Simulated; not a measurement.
**Molecular dynamics of AlInSb2 (part 1 of 2)**

System: AlInSb2 (16 atoms in the cell).
Method: DFT, PBE, plane waves, PAW, no spin polarisation.

The structure was built on a prototype by a generator; it need not be a known phase. The geometry comes from this level: r2SCAN. It belongs to a series of runs on one base structure; here: NVT, Nosé–Hoover thermostat at 600 K. Figures and captions count atoms from 1; the log counts them from 0 in places.

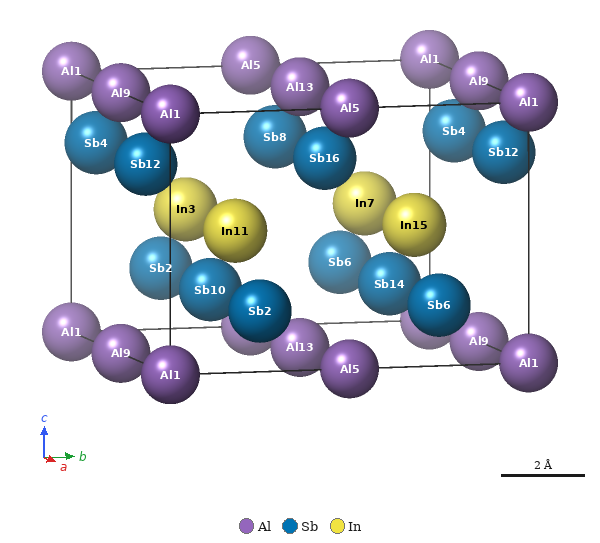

The input geometry (spheres-only view of the cell of the calculation, seen slightly off an axis; atoms are numbered from 1 in the order of the input). An atom can appear more than once, as a periodic image.

The input:
```yaml
crystal:
  lattice:
    - [8.9957828093, 0.0, 0.0]
    - [0.0, 8.9957828093, 0.0]
    - [0.0, 0.0, 6.3585208573]
  atoms:
    - { symbol: Al, position: [0.0, 0.0, 0.0] }
    - { symbol: Sb, position: [0.0, 0.25, 0.2330292008] }
    - { symbol: In, position: [0.25, 0.25, 0.5] }
    - { symbol: Sb, position: [0.25, 0.0, 0.7669707992] }
    - { symbol: Al, position: [0.0, 0.5, 0.0] }
    - { symbol: Sb, position: [0.0, 0.75, 0.2330292008] }
    - { symbol: In, position: [0.25, 0.75, 0.5] }
    - { symbol: Sb, position: [0.25, 0.5, 0.7669707992] }
    - { symbol: Al, position: [0.5, 0.0, 0.0] }
    - { symbol: Sb, position: [0.5, 0.25, 0.2330292008] }
    - { symbol: In, position: [0.75, 0.25, 0.5] }
    - { symbol: Sb, position: [0.75, 0.0, 0.7669707992] }
    - { symbol: Al, position: [0.5, 0.5, 0.0] }
    - { symbol: Sb, position: [0.5, 0.75, 0.2330292008] }
    - { symbol: In, position: [0.75, 0.75, 0.5] }
    - { symbol: Sb, position: [0.75, 0.5, 0.7669707992] }
kpoints:
  mp_grid: { grid: [2, 2, 2] }
hamiltonian:
  xc: pbe
scf:
  occupations: { method: fermi_dirac, width: 0.052 }
md:
  ensemble: nvt_nose_hoover
  temperature: 600
  timestep: 2.0
  n_steps: 30
  initial_velocities: maxwell_boltzmann
  seed: 1449
```

Launched with:
```bash
dft run input.yaml --threads 4 --pin off --max-ram 3686MiB --backend cpu --events-out ev --progress --plain --runs-dir out
```

Log:
```
Warning: md: disabling space-group detection — thermal motion breaks the input geometry's symmetry, so no spatial operation reduces the k-mesh or symmetrises the density; time reversal is kept, so that k and −k are solved as one point where they differ and the mesh holds both, and exact exchange and, on two spinor components, a DFT+U term hold to it where the run has them: on two components no moment then forms, and a state that bears one, which a typed moment (crystal.atoms[].spin; refused beside efield: under a hybrid functional) reaches, can lie lower, under hf by electronvolts; crystal.symmetry.detect: false (a key that needs symmetry detection or time reversal refuses this as the deck is read) with time_reversal: false beside it drops time reversal too
Engine: dft, aarch64-unknown-linux-gnu
Pseudopotentials: kind: paw
Pseudopotential: Al, paw, valence charge 3, recommended cutoff 420 eV (normal), Al.paw
Pseudopotential: Sb, paw, valence charge 15, recommended cutoff 420 eV (normal), Sb.paw
Pseudopotential: In, paw, valence charge 13, recommended cutoff 420 eV (normal), In.paw
Functional definition: PBE
  parameter kappa = 0.804
  parameter beta = 0.06672455060314922
  exchange = pbe_x(kappa = kappa, mu = beta*pi^2/3)
  correlation = pbe_c(beta = beta)
Crystal: 16 atoms, lattice volume = 514.558 Å³
Basis set: ecut = 420 eV, 10001 PW (Γ), exchange–correlation on 128×128×90 points (8 copies of the dense FFT grid, shifted against one another)
Bands: 111, of which v1, the nominal top of the filled ones, is band 92 counted from 1 (91 counted from 0)
Symmetry: 1 space group operations
k-points: 8
Non-local potential: Al, projectors of the file, l = 0: 2, l = 1: 2, l = 2: 1
Non-local potential: Sb, projectors of the file, l = 0: 2, l = 1: 2, l = 2: 2, l = 3: 2
Non-local potential: In, projectors of the file, l = 0: 2, l = 1: 2, l = 2: 2, l = 3: 2
PAW form: soft (Blöchl's): semilocal exchange-correlation on the pseudo side does not see the compensation charge
PAW one-centre angular grid: Al, 110 points (default); XC on 64 Gauss nodes
PAW one-centre angular grid: Sb, 590 points (default); XC on 64 Gauss nodes
PAW one-centre angular grid: In, 590 points (default); XC on 64 Gauss nodes
Initial density: superposition of atomic densities (neutral atoms: chi_scale 0, normalization atom), corrected by the library's trained network
Initial wavefunctions: pseudopotential atomic-orbital guess
Functional: x = pbe(κ = 0.804, μ = 0.2195149727645171), c = pbe(β = 0.06672455060314922)
SCF iter   1: F=—  HF=-76419.044951 eV  |F-HF|=—  |Δ(HF+E_count)|=         —  Δρ=1.45e-3  dr2=2.01e-2  ethr=1.77e-3  ⟨swp⟩=6.6  Hψ=3536  notcnv=0  defer=3
preconditioner: auto → Resta (q_TF=auto, 2.299 Å⁻¹)  ε∞=3.2  [insulator: Δε(μ)=0.455 eV  Ē_g=11.225 eV  σ=0.052 eV  W_gap=0.97  n_scr=104 (ndim 8)  ℏωp=16.7 eV  f_vac=0.060  D(μ)=0.17/eV (n_scr^D=0)  ε∞_Penn≈3.2]
SCF iter   2: F=—  HF=-76419.032856 eV  |F-HF|=—  |Δ(HF+E_count)|=   1.21e-2  Δρ=7.99e-4  dr2=6.87e-3  ethr=1.09e-5  ⟨swp⟩=2.0  Hψ=1440  notcnv=0  defer=23
SCF iter   3: F=—  HF=-76419.032913 eV  |F-HF|=—  |Δ(HF+E_count)|=   5.71e-5  Δρ=4.04e-4  dr2=8.32e-4  ethr=3.74e-6  ⟨swp⟩=3.0  Hψ=1615  notcnv=0  defer=23
SCF iter   4: F=—  HF=-76419.032721 eV  |F-HF|=—  |Δ(HF+E_count)|=   1.92e-4  Δρ=1.37e-4  dr2=1.26e-4  ethr=4.52e-7  ⟨swp⟩=3.0  Hψ=1650  notcnv=0  defer=23
SCF iter   5: F=—  HF=-76419.032768 eV  |F-HF|=—  |Δ(HF+E_count)|=   4.74e-5  Δρ=5.05e-5  dr2=1.50e-5  ethr=6.86e-8  ⟨swp⟩=2.0  Hψ=1551  notcnv=0  defer=23
SCF iter   6: F=—  HF=-76419.033172 eV  |F-HF|=—  |Δ(HF+E_count)|=   4.04e-4  Δρ=1.66e-5  dr2=2.12e-6  ethr=8.13e-9  ⟨swp⟩=2.0  Hψ=1549  notcnv=0  defer=23
SCF iter   7: F=—  HF=-76419.033173 eV  |F-HF|=—  |Δ(HF+E_count)|=   1.43e-6  Δρ=3.67e-6  dr2=8.57e-8  ethr=1.15e-9  ⟨swp⟩=2.0  Hψ=1231  notcnv=0  defer=23
SCF iter   8: F=-76419.033174 eV  HF=-76419.033174 eV  |F-HF|=4.38e-9  |Δ(HF+E_count)|=   2.08e-7  Δρ=7.52e-7  dr2=6.49e-9  ethr=8.70e-12  ⟨swp⟩=5.0  Hψ=3050  notcnv=0
SCF 1 converged in 8 iterations: F = -76419.033174 eV  dr2 = 6.49e-9
  greatest PAW one-centre occupation: 0.995 electrons in one spin orbital (limit 2), on the Sb atom at site 5 (counted from 0), in its partial waves of l = 2
md step     0: t =     0.00 fs  T =   600.0 K  F+E_penalty+E_count = -76419.03317368 eV  E_kin = 1.163340 eV  conserved = -76417.86983369 eV  (8 SCF iters)
Initial density: handed on by an earlier stage of this run
Initial wavefunctions: those handed on with the density
iter 1 solved again at ethr=4.82e-7 eV; its pass at ethr=3.10e-3 eV (dr2=8.88e-4 eV) is discarded
SCF iter   1: F=—  HF=-76419.027932 eV  |F-HF|=—  |Δ(HF+E_count)|=         —  Δρ=4.76e-4  dr2=1.14e-3  ethr=4.82e-7  ⟨swp⟩=4.0  Hψ=4827  notcnv=0
preconditioner: auto → Resta (q_TF=auto, 2.299 Å⁻¹)  ε∞=3.2  [insulator: Δε(μ)=0.451 eV  Ē_g=11.216 eV  σ=0.052 eV  W_gap=0.97  n_scr=104 (ndim 8)  ℏωp=16.7 eV  f_vac=0.052  D(μ)=0.17/eV (n_scr^D=0)  ε∞_Penn≈3.2]
SCF iter   2: F=—  HF=-76419.027778 eV  |F-HF|=—  |Δ(HF+E_count)|=   1.53e-4  Δρ=2.38e-4  dr2=2.22e-4  ethr=4.82e-7  ⟨swp⟩=2.0  Hψ=1297  notcnv=0
SCF iter   3: F=—  HF=-76419.027792 eV  |F-HF|=—  |Δ(HF+E_count)|=   1.37e-5  Δρ=6.72e-5  dr2=2.48e-5  ethr=1.21e-7  ⟨swp⟩=2.0  Hψ=1002  notcnv=0
SCF iter   4: F=—  HF=-76419.028014 eV  |F-HF|=—  |Δ(HF+E_count)|=   2.22e-4  Δρ=1.19e-5  dr2=1.32e-6  ethr=1.35e-8  ⟨swp⟩=2.0  Hψ=1119  notcnv=0
SCF iter   5: F=—  HF=-76419.028144 eV  |F-HF|=—  |Δ(HF+E_count)|=   1.29e-4  Δρ=4.33e-6  dr2=1.33e-7  ethr=7.17e-10  ⟨swp⟩=2.1  Hψ=1215  notcnv=0
SCF iter   6: F=-76419.028144 eV  HF=-76419.028144 eV  |F-HF|=9.26e-9  |Δ(HF+E_count)|=   1.45e-7  Δρ=1.09e-6  dr2=1.19e-8  ethr=8.70e-12  ⟨swp⟩=5.0  Hψ=3017  notcnv=0
SCF 2 converged in 6 iterations: F = -76419.028144 eV  dr2 = 1.19e-8
  greatest PAW one-centre occupation: 0.995 electrons in one spin orbital (limit 2), on the Sb atom at site 9 (counted from 0), in its partial waves of l = 2
md step     1: t =     2.00 fs  T =   597.4 K  F+E_penalty+E_count = -76419.02814387 eV  E_kin = 1.158321 eV  conserved = -76417.86982329 eV  (6 SCF iters)
[... from here on the SCF iterations and repeated set-up lines of each step are left out, up to the last step ...]
SCF 3 converged in 6 iterations: F = -76419.012597 eV  dr2 = 1.28e-8
md step     2: t =     4.00 fs  T =   589.4 K  F+E_penalty+E_count = -76419.01259689 eV  E_kin = 1.142815 eV  conserved = -76417.86978835 eV  (6 SCF iters)
SCF 4 converged in 6 iterations: F = -76418.987105 eV  dr2 = 1.20e-8
md step     3: t =     6.00 fs  T =   576.3 K  F+E_penalty+E_count = -76418.98710541 eV  E_kin = 1.117403 eV  conserved = -76417.86973027 eV  (6 SCF iters)
SCF 5 converged in 6 iterations: F = -76418.952611 eV  dr2 = 1.19e-8
md step     4: t =     8.00 fs  T =   558.6 K  F+E_penalty+E_count = -76418.95261088 eV  E_kin = 1.083045 eV  conserved = -76417.86965154 eV  (6 SCF iters)
SCF 6 converged in 3 iterations: F = -76418.910384 eV  dr2 = 3.31e-9
md step     5: t =    10.00 fs  T =   536.9 K  F+E_penalty+E_count = -76418.91038401 eV  E_kin = 1.041029 eV  conserved = -76417.86955519 eV  (3 SCF iters)
SCF 7 converged in 3 iterations: F = -76418.861973 eV  dr2 = 4.58e-9
md step     6: t =    12.00 fs  T =   512.1 K  F+E_penalty+E_count = -76418.86197269 eV  E_kin = 0.992923 eV  conserved = -76417.86944497 eV  (3 SCF iters)
SCF 8 converged in 2 iterations: F = -76418.809139 eV  dr2 = 1.11e-8
md step     7: t =    14.00 fs  T =   485.1 K  F+E_penalty+E_count = -76418.80913887 eV  E_kin = 0.940509 eV  conserved = -76417.86932574 eV  (2 SCF iters)
SCF 9 converged in 2 iterations: F = -76418.753786 eV  dr2 = 1.11e-8
md step     8: t =    16.00 fs  T =   456.8 K  F+E_penalty+E_count = -76418.75378588 eV  E_kin = 0.885703 eV  conserved = -76417.86920272 eV  (2 SCF iters)
SCF 10 converged in 2 iterations: F = -76418.697879 eV  dr2 = 8.75e-9
md step     9: t =    18.00 fs  T =   428.3 K  F+E_penalty+E_count = -76418.69787863 eV  E_kin = 0.830481 eV  conserved = -76417.86908106 eV  (2 SCF iters)
SCF 11 converged in 6 iterations: F = -76418.643360 eV  dr2 = 6.93e-9
md step    10: t =    20.00 fs  T =   400.6 K  F+E_penalty+E_count = -76418.64335977 eV  E_kin = 0.776791 eV  conserved = -76417.86896585 eV  (6 SCF iters)
SCF 12 converged in 3 iterations: F = -76418.592066 eV  dr2 = 3.24e-9
md step    11: t =    22.00 fs  T =   374.7 K  F+E_penalty+E_count = -76418.59206560 eV  E_kin = 0.726471 eV  conserved = -76417.86886203 eV  (3 SCF iters)
SCF 13 converged in 2 iterations: F = -76418.545646 eV  dr2 = 1.52e-8
md step    12: t =    24.00 fs  T =   351.3 K  F+E_penalty+E_count = -76418.54564580 eV  E_kin = 0.681168 eV  conserved = -76417.86877429 eV  (2 SCF iters)
SCF 14 converged in 3 iterations: F = -76418.505492 eV  dr2 = 2.83e-9
md step    13: t =    26.00 fs  T =   331.3 K  F+E_penalty+E_count = -76418.50549156 eV  E_kin = 0.642274 eV  conserved = -76417.86870660 eV  (3 SCF iters)
SCF 15 converged in 2 iterations: F = -76418.472676 eV  dr2 = 7.22e-9
md step    14: t =    28.00 fs  T =   315.1 K  F+E_penalty+E_count = -76418.47267598 eV  E_kin = 0.610863 eV  conserved = -76417.86866181 eV  (2 SCF iters)
SCF 16 converged in 3 iterations: F = -76418.447910 eV  dr2 = 8.68e-10
md step    15: t =    30.00 fs  T =   303.1 K  F+E_penalty+E_count = -76418.44791045 eV  E_kin = 0.587654 eV  conserved = -76417.86864149 eV  (3 SCF iters)
SCF 17 converged in 2 iterations: F = -76418.431519 eV  dr2 = 5.23e-9
md step    16: t =    32.00 fs  T =   295.5 K  F+E_penalty+E_count = -76418.43151932 eV  E_kin = 0.572985 eV  conserved = -76417.86864599 eV  (2 SCF iters)
SCF 18 converged in 3 iterations: F = -76418.423434 eV  dr2 = 8.76e-10
md step    17: t =    34.00 fs  T =   292.3 K  F+E_penalty+E_count = -76418.42343428 eV  E_kin = 0.566810 eV  conserved = -76417.86867444 eV  (3 SCF iters)
SCF 19 converged in 2 iterations: F = -76418.423208 eV  dr2 = 3.04e-9
md step    18: t =    36.00 fs  T =   293.3 K  F+E_penalty+E_count = -76418.42320802 eV  E_kin = 0.568711 eV  conserved = -76417.86872467 eV  (2 SCF iters)
SCF 20 converged in 3 iterations: F = -76418.430046 eV  dr2 = 1.08e-9
md step    19: t =    38.00 fs  T =   298.1 K  F+E_penalty+E_count = -76418.43004569 eV  E_kin = 0.577930 eV  conserved = -76417.86879366 eV  (3 SCF iters)
SCF 21 converged in 6 iterations: F = -76418.442852 eV  dr2 = 4.33e-9
md step    20: t =    40.00 fs  T =   306.1 K  F+E_penalty+E_count = -76418.44285175 eV  E_kin = 0.593408 eV  conserved = -76417.86887765 eV  (6 SCF iters)
SCF 22 converged in 2 iterations: F = -76418.460289 eV  dr2 = 1.33e-8
md step    21: t =    42.00 fs  T =   316.6 K  F+E_penalty+E_count = -76418.46028894 eV  E_kin = 0.613851 eV  conserved = -76417.86897220 eV  (2 SCF iters)
SCF 23 converged in 3 iterations: F = -76418.480846 eV  dr2 = 2.59e-9
md step    22: t =    44.00 fs  T =   328.9 K  F+E_penalty+E_count = -76418.48084581 eV  E_kin = 0.637782 eV  conserved = -76417.86907261 eV  (3 SCF iters)
SCF 24 converged in 2 iterations: F = -76418.502909 eV  dr2 = 1.24e-8
md step    23: t =    46.00 fs  T =   342.3 K  F+E_penalty+E_count = -76418.50290915 eV  E_kin = 0.663620 eV  conserved = -76417.86917409 eV  (2 SCF iters)
SCF 25 converged in 3 iterations: F = -76418.524838 eV  dr2 = 2.73e-9
md step    24: t =    48.00 fs  T =   355.7 K  F+E_penalty+E_count = -76418.52483799 eV  E_kin = 0.689747 eV  conserved = -76417.86927206 eV  (3 SCF iters)
SCF 26 converged in 2 iterations: F = -76418.545036 eV  dr2 = 5.18e-9
md step    25: t =    50.00 fs  T =   368.5 K  F+E_penalty+E_count = -76418.54503633 eV  E_kin = 0.714576 eV  conserved = -76417.86936235 eV  (2 SCF iters)
SCF 27 converged in 2 iterations: F = -76418.562022 eV  dr2 = 1.19e-8
md step    26: t =    52.00 fs  T =   379.9 K  F+E_penalty+E_count = -76418.56202195 eV  E_kin = 0.736625 eV  conserved = -76417.86944071 eV  (2 SCF iters)
SCF 28 converged in 3 iterations: F = -76418.574490 eV  dr2 = 1.71e-9
md step    27: t =    54.00 fs  T =   389.2 K  F+E_penalty+E_count = -76418.57448961 eV  E_kin = 0.754572 eV  conserved = -76417.86950376 eV  (3 SCF iters)
SCF 29 converged in 2 iterations: F = -76418.581367 eV  dr2 = 3.74e-9
md step    28: t =    56.00 fs  T =   395.7 K  F+E_penalty+E_count = -76418.58136672 eV  E_kin = 0.767318 eV  conserved = -76417.86954888 eV  (2 SCF iters)
SCF 30 converged in 2 iterations: F = -76418.581861 eV  dr2 = 9.99e-9
md step    29: t =    58.00 fs  T =   399.2 K  F+E_penalty+E_count = -76418.58186084 eV  E_kin = 0.774030 eV  conserved = -76417.86957353 eV  (2 SCF iters)
iter 1 solved again at ethr=2.92e-7 eV; its pass at ethr=3.10e-3 eV (dr2=5.38e-4 eV) is discarded
SCF iter   1: F=—  HF=-76418.575464 eV  |F-HF|=—  |Δ(HF+E_count)|=         —  Δρ=3.86e-4  dr2=6.65e-4  ethr=2.92e-7  ⟨swp⟩=3.9  Hψ=4886  notcnv=0
preconditioner: auto → Resta (q_TF=auto, 2.299 Å⁻¹)  ε∞=3.2  [insulator: Δε(μ)=0.363 eV  Ē_g=11.174 eV  σ=0.052 eV  W_gap=0.94  n_scr=104 (ndim 8)  ℏωp=16.7 eV  f_vac=0.050  D(μ)=0.33/eV (n_scr^D=0)  ε∞_Penn≈3.2]
SCF iter   2: F=—  HF=-76418.575388 eV  |F-HF|=—  |Δ(HF+E_count)|=   7.67e-5  Δρ=2.02e-4  dr2=1.64e-4  ethr=2.92e-7  ⟨swp⟩=2.6  Hψ=1649  notcnv=0
SCF iter   3: F=—  HF=-76418.575388 eV  |F-HF|=—  |Δ(HF+E_count)|=   2.01e-7  Δρ=3.72e-5  dr2=8.29e-6  ethr=8.90e-8  ⟨swp⟩=2.0  Hψ=1032  notcnv=0
SCF iter   4: F=—  HF=-76418.575497 eV  |F-HF|=—  |Δ(HF+E_count)|=   1.10e-4  Δρ=8.35e-6  dr2=9.09e-7  ethr=4.51e-9  ⟨swp⟩=2.0  Hψ=1146  notcnv=0
SCF iter   5: F=—  HF=-76418.575498 eV  |F-HF|=—  |Δ(HF+E_count)|=   2.00e-7  Δρ=3.36e-6  dr2=1.21e-7  ethr=4.94e-10  ⟨swp⟩=3.0  Hψ=1627  notcnv=0
SCF iter   6: F=-76418.575498 eV  HF=-76418.575498 eV  |F-HF|=8.93e-9  |Δ(HF+E_count)|=   6.32e-8  Δρ=9.53e-7  dr2=7.30e-9  ethr=8.70e-12  ⟨swp⟩=3.1  Hψ=3522  notcnv=0
SCF 31 converged in 6 iterations: F = -76418.575498 eV  dr2 = 7.30e-9
md step    30: t =    60.00 fs  T =   399.3 K  F+E_penalty+E_count = -76418.57549760 eV  E_kin = 0.774187 eV  conserved = -76417.86957635 eV  (6 SCF iters)
```

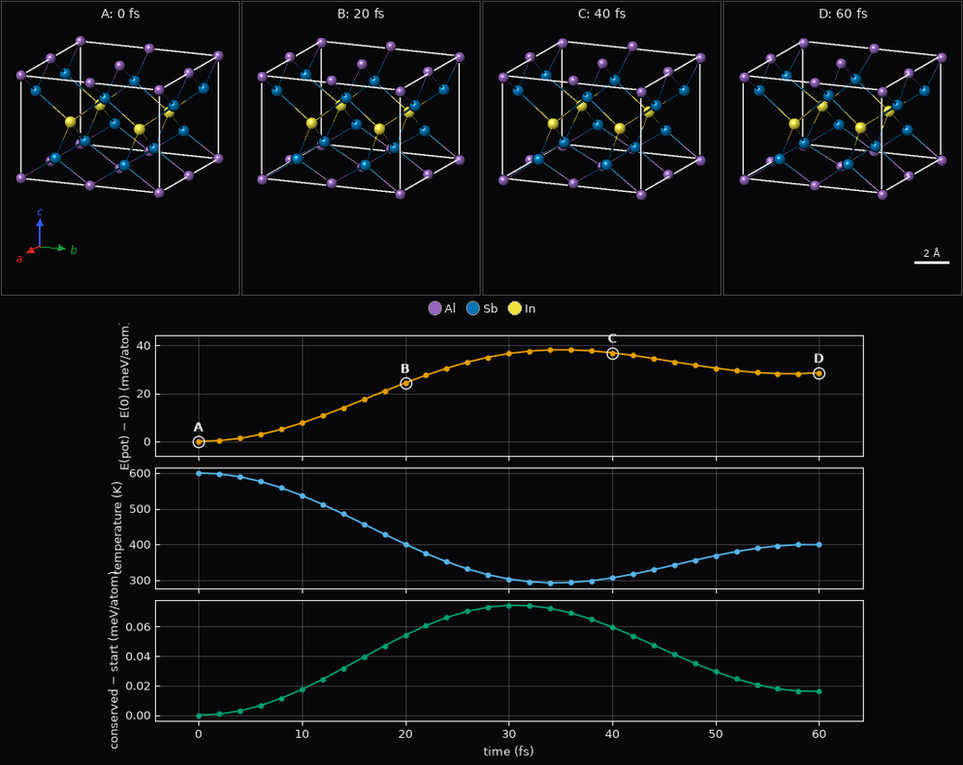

Frames of the molecular dynamics (ball-and-stick, simulation cell, seen slightly off an axis) above the curves, on which the letters mark them. The trajectory kept here has 31 frames over 60 fs. The temperature starts at 600 K, ranges from 292 to 600 K and averages 341 K over the second half. The potential energy ends 28.6 meV/atom above its first value. The conserved quantity stays within 0.075 meV/atom. With the common drift removed, the root-mean-square displacement is 0.16 Å.

Timing: the PBE dynamics run behind this (16 atoms in its input) needed 2.5 min of wall time on 4 threads of Arm Neoverse V1, with a peak memory of 1.8 GiB. The host was shared, so the time is rough. The program was a development build.
